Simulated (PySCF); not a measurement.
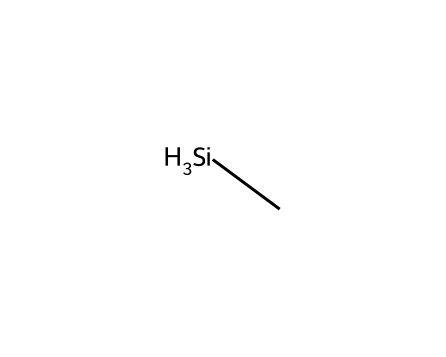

Source: calculation with PySCF.

**Transcribe the drawing into SMILES.**

C[SiH3]

**What is the molecular formula?**

CH6Si.

**An optimisation with PBE0-D3(BJ)/def2-SVP gave a structure of which point group?**

C3v.

The PBE0-D3(BJ)/def2-SVP geometry optimisation behind this (8 atoms in its input) took 3.2 s on one thread (processor not recorded).
